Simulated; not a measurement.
CoH₄

Input file:

```
crystal:
  lattice:
    - [2.5502397729, 0.0, 0.0]
    - [0.0, 2.5502397729, 0.0]
    - [0.0, 0.0, 5.3924046217]
  atoms:
    - { symbol: Co, position: [0.0, 0.0, 0.0] }
    - { symbol: H, position: [0.5, 0.0, 0.8130482008] }
    - { symbol: H, position: [0.0, 0.5, 0.1869517992] }
    - { symbol: H, position: [0.0, 0.5, 0.8130482008] }
    - { symbol: H, position: [0.5, 0.0, 0.1869517992] }
basis:
  ecutwfc: 420
kpoints:
  mp_grid: { grid: [12, 12, 6] }
  band_path:
    path:
      - [[0.0, 0.0, 0.0], [0.0, 0.5, 0.0], [0.5, 0.5, 0.0], [0.0, 0.0, 0.0], [0.0, 0.0, 0.5], [0.0, 0.5, 0.5], [0.5, 0.5, 0.5], [0.0, 0.0, 0.5]]
      - [[0.0, 0.5, 0.0], [0.0, 0.5, 0.5]]
      - [[0.5, 0.5, 0.0], [0.5, 0.5, 0.5]]
    npoints: 14
hamiltonian:
  xc: pbe
scf:
  occupations: { method: gaussian, width: 0.1 }
  n_extra_bands: 12
output:
  forces: true
  stress: true
  eigenvalues: true
  populations: true
  dos: { projected: true, de: 0.02, nscf_kmesh: { grid: [15, 15, 8] } }
  bader: true
  write_density: true
  write_potential: true
  elf: true
  volumetric_format: npy
```

Command:

```sh
dft run input.yaml --threads 1 --pin off --max-ram 2560MiB --backend cpu --events-out ev --progress --plain --runs-dir out
```

Below, planes, directions and counts refer to the conventional cell (a = 2.55 Å, b = 2.55 Å, c = 5.39 Å, α = 90.00°, β = 90.00°, γ = 90.00°).

Space group P4/mmm; a generated structure, not necessarily the stable one; computed without spin polarisation.

Level of theory: DFT PBE, scalar-relativistic, plane waves, PAW.

The density is the valence pseudo-density of a PAW calculation; it isn't the true density close to the nuclei.

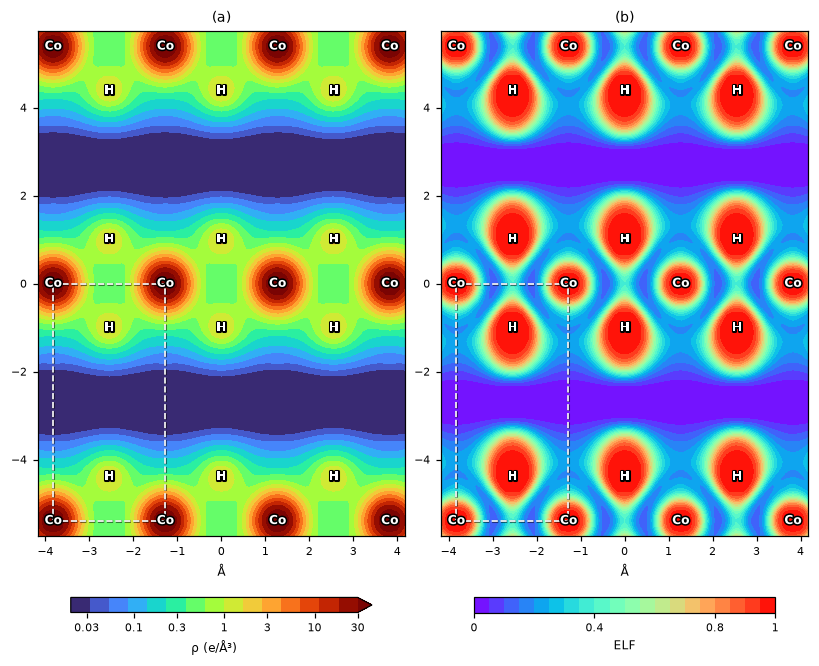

Figure 1. (a) valence pseudo-density; (b) electron localisation function on the (010) plane of the conventional cell.

Question: What do the fields say about this system?

Answer: Atoms in the plane: Co and H. Co–H (1.63 Å): ρ at the midpoint is about 1 e/Å³; the ELF climbs to about 1 towards the hydrogen. Between the atoms the lowest density in this plane is 0.006 e/Å³. The features right at Co lie inside the PAW spheres, where the map follows smoothed inner orbitals and isn't to be read closely.

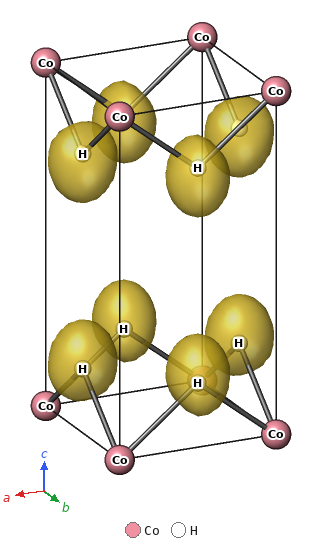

Figure 2. Isosurface of the ELF at 0.85 (yellow), seen at an oblique angle. Core shells and regions of very low density are left out. Sticks mark near contacts.

Question: Where are the electrons localised?

Answer: At this value the surface marks out four regions around hydrogen nuclei, counted in one cell of 5 atoms. Any copies at cell faces, edges or corners count once.

Question: Does the calculation make it a metal, or give it a gap?

Answer: It is gapless in this calculation (a metal or semimetal).

Question: What Bader charges does the calculation give?

Answer: Electrons move from Co towards H. Bader charges: Co +0.47 and H −0.12 e.

Time and hardware: the PBE single point behind this (5 atoms in its input) took 48 s of wall time on one thread of Arm Neoverse V1, with a peak memory of 0.35 GiB. The host was shared, and the program was a development build.
